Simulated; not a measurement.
**C₄H₆O: single-point calculation**

System: C₄H₆O (Cyclobutanone), SMILES O=C1CCC1.
Method: PBE0/aug-cc-pVDZ, RKS.

The geometry comes from this level: PBE0-D4/def2-TZVP.

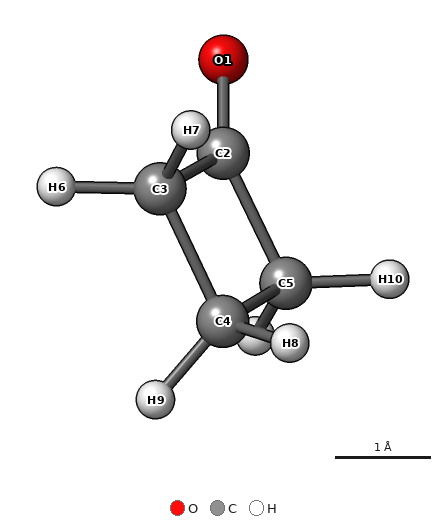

**Figure 1.** The structure as given in the input (ball-and-stick view, seen at a tilt; atoms are numbered from 1 in the order of the input). Bond lengths as drawn: C–C 1.53 to 1.55 Å, C–H 1.09 Å and C–O 1.19 Å.

Input file:
```yaml
crystal:
  periodic: [false, false, false]
  atoms:
    - symbol: O
      position_ang: [-1.126370, 1.741670, -1.093030]
    - symbol: C
      position_ang: [-0.553260, 0.855870, -0.537160]
    - symbol: C
      position_ang: [0.070030, 0.708410, 0.847190]
    - symbol: C
      position_ang: [0.474970, -0.735180, 0.461440]
    - symbol: C
      position_ang: [-0.163630, -0.563250, -0.938330]
    - symbol: H
      position_ang: [-0.651360, 0.806310, 1.661710]
    - symbol: H
      position_ang: [0.889750, 1.406740, 1.031170]
    - symbol: H
      position_ang: [1.550220, -0.907740, 0.443640]
    - symbol: H
      position_ang: [0.009740, -1.507550, 1.072400]
    - symbol: H
      position_ang: [0.520610, -0.601920, -1.789070]
    - symbol: H
      position_ang: [-1.020700, -1.203350, -1.159980]
basis:
  gaussian:
    orbitals: aug-cc-pVDZ
    fitting: {mean_field: cc-pV5Z-jkfit.json}
hamiltonian:
  xc: {name: PBE0}
```

Command:
```bash
dft run molecule.yaml --threads 1 --pin off --max-ram 3480MiB --events-out events.jsonl --progress --plain --runs-dir runs
```

Output:
```
Functional definition: PBE0
  name "PBE0"
  parameter a = 0.25
  parameter kappa = 0.804
  parameter beta = 0.06672455060314922
  exchange = (1 - a)*pbe_x(kappa = kappa, mu = beta*pi^2/3) + a*exact_x
  correlation = pbe_c(beta = beta)
1228 factors; integrals over basis functions are off by at most 6.6e-2 eV
mean field evaluation 1: about -6276.1908 eV, gradient 6.3e1 eV
mean field evaluation 2: about -6272.2164 eV, gradient 7.5e1 eV
mean field evaluation 4: about -6285.5653 eV, gradient 4.7e0 eV
mean field evaluation 8: about -6285.6112 eV, gradient 6.1e-2 eV
mean field -6285.61120447 eV, -230.9919512239 hartree, gradient 1.3e-5 eV, S^2 0.000000; 0 other end points of the search recorded, 0 dependent functions left out
reference -6285.61127095 eV, -230.9919536670 hartree; 19, 19 occupied and 150, 150 virtual orbitals, 1228 factors
Total energy: -6285.61127095 eV, -230.9919536670 hartree
```

Key numbers:

| quantity | value |
| --- | --- |
| outcome | converged |
| total energy | −230.991954 hartree |
| basis functions | 169 |
| SCF solution under orbital rotations | stable |
| hardware | 1 thread of Arm Neoverse V2, 24 GiB of memory available, shared host |
| wall time | 5.7 s |
| peak memory | 0.35 GiB |
